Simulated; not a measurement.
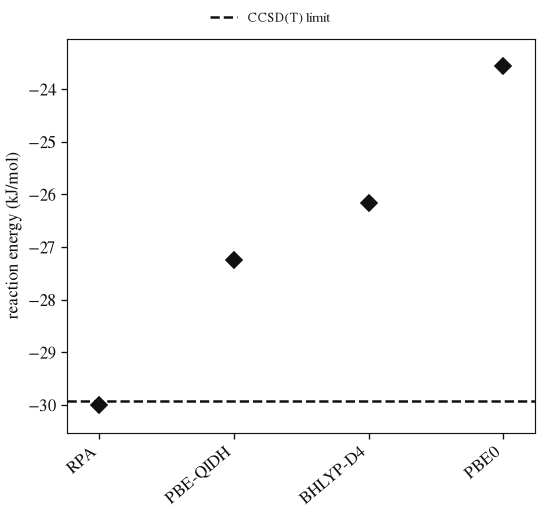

Electronic reaction energy of CH₅F₃Si₂ (C[SiH2][Si](F)(F)F) + GaH₂Cl ([Cl][GaH2]) → CH₆ClGaSi (C[SiH2][GaH][Cl]) + SiHF₃ (F[SiH](F)F) (SMILES in brackets) at several levels (functionals in def2-TZVPP unless a basis is named), isolated molecules at PBE0-D4 triple-zeta geometries, minima by their frequencies, no zero-point or thermal terms. The line is frozen-core CCSD(T) at the basis limit (MP2 extrapolated from triple and quadruple zeta, plus CCSD(T) less MP2 in a smaller set). RPA and PBE-QIDH hold a correlation term that converges slowly with the basis, so part of the distance to the limit is basis error. No dispersion term is added to PBE-QIDH and PBE0.

Q: What range do the values span, the line included?

A: From −30.0 kJ/mol (RPA) to −23.6 kJ/mol (PBE0).

Q: What do zero-point energy and temperature add?

A: Zero-point change 4.4 kJ/mol; at 298.15 K and 1 bar the CCSD(T) limit plus thermal terms gives an enthalpy of reaction of −26.2 and a free energy of −27.8 kJ/mol (harmonic PBE0-D4 modes, ideal gas).

Note: no scalar relativity up to krypton; outer-core shells are correlated without core-valence functions, which makes the correlated values less sure; one conformer of each flexible molecule.
